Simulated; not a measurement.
## Electronic structure of CH₄F₂NSi (SMILES C[Si]([NH])(F)F) (doublet) in real space

Input file:

```
basis:
  gaussian: {orbitals: def2-TZVPD}
crystal:
  periodic: [false, false, false]
  atoms:
    - {symbol: C, position_ang: [-0.239635, -0.241803, 1.274043]}
    - {symbol: F, position_ang: [0.588271, 0.178656, -1.416288]}
    - {symbol: F, position_ang: [0.867870, 2.159126, 0.220875]}
    - {symbol: N, position_ang: [-1.657227, 1.544251, -0.644905]}
    - {symbol: Si, position_ang: [-0.088253, 0.920279, -0.157551]}
    - {symbol: H, position_ang: [-0.881171, -1.090469, 1.013167]}
    - {symbol: H, position_ang: [-0.689082, 0.265768, 2.134414]}
    - {symbol: H, position_ang: [0.738064, -0.630649, 1.576894]}
    - {symbol: H, position_ang: [-1.609895, 2.195723, -1.438823]}
magnetization: {spin_polarized: true, initial_magnetization: 1}
hamiltonian: {xc: {name: PBE0}}
output: {forces: true, orbitals: {seedname: orbitals}}
```

Command:

```sh
dft run input.yaml --threads 2 --pin off --max-ram 4350MiB --events-out events.jsonl --progress --plain --runs-dir runs
```

Geometry: B3LYP/6-31G*.

Theory: isolated molecule in a Gaussian basis; Kohn-Sham density functional theory, functional PBE0.

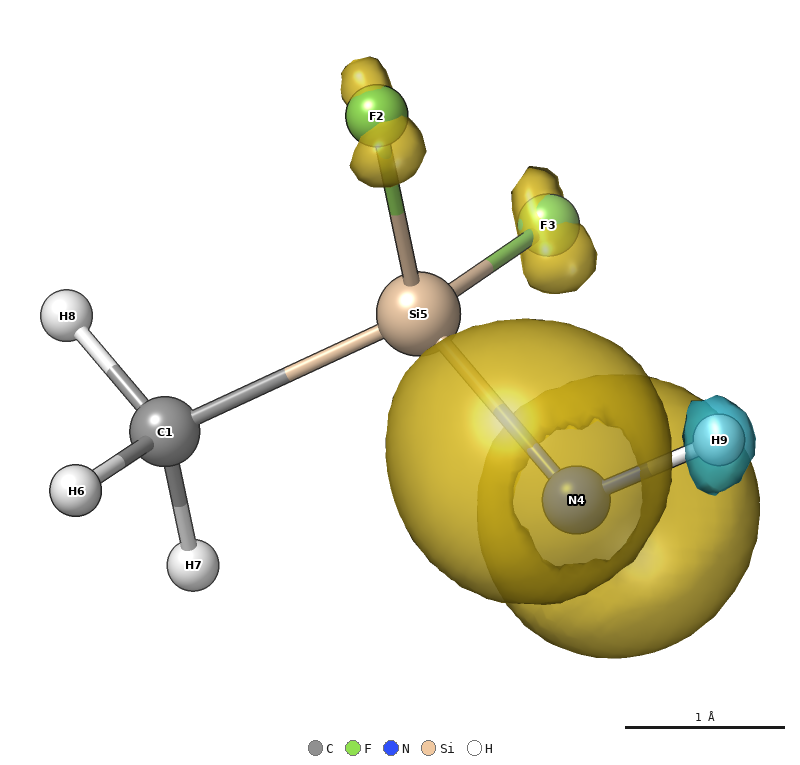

Figure 1. Isosurfaces of the spin density (α minus β) at +0.03 (yellow) and −0.03 e/Å³ (cyan), seen at an oblique angle.

### Which atoms carry the spin?

The unpaired spin (1 electron) lies mostly on N4 (about 0.8) and Si5 (about 0.1), in electrons by Hirshfeld's partition.

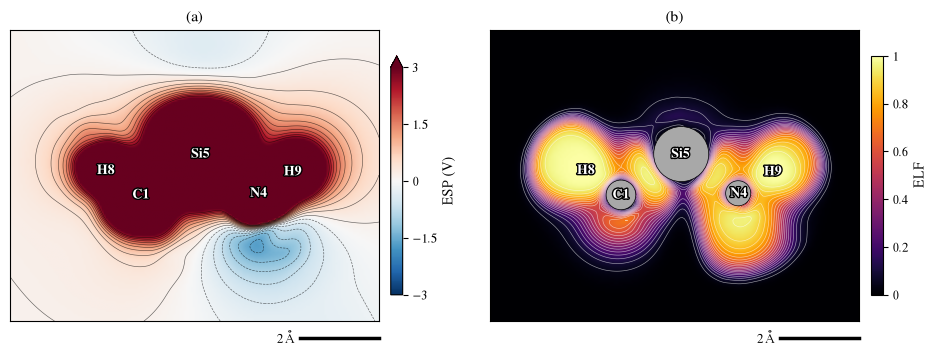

Figure 2. (a) molecular electrostatic potential; (b) electron localisation function on the plane of atoms C1, Si5 and N4. Grey discs cover the atomic cores in the ELF map.

### Interpret the plot.

The plane passes through C, N, Si and H nuclei. Si–N (1.76 Å): the ELF peaks at about 0.95 between the atoms (a shared but strongly polarised pair). C–Si (1.85 Å): the ELF peaks at about 0.95 between the atoms: localised, covalent bonding. N–H (1.03 Å): the ELF climbs to about 1 towards the hydrogen, as it does in any bond to H: a covalent bond by its length. C–H (1.09 Å): the ELF climbs to about 1 towards the hydrogen (an ordinary covalent bond to hydrogen). The ELF also peaks beside N4, away from the bonds: non-bonding electrons, paired or unpaired. In this plane, outside the dense part of the molecule, the potential is most negative (−1.7 V) near N4.

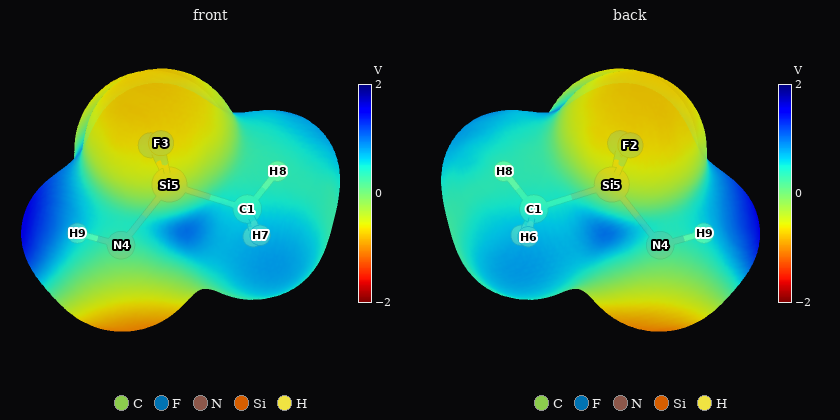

Figure 3. The molecular electrostatic potential painted on the density surface at 0.001 e/bohr³, seen from the front and from behind; red is negative and blue positive.

### Describe the electrostatic potential map.

The most negative region (about −1.0 V) lies over N4, the most positive (about +1.5 V) over H9. N4 is a likely acceptor of a hydrogen bond.

### How polar is the molecule by this calculation?

Its dipole moment is 0.93 D.

The run behind this (9 atoms in its input) took 7.2 s of wall time on 2 threads of Intel Xeon 6975P-C (Granite Rapids). The host was shared, so the time is rough. The program was a development build.
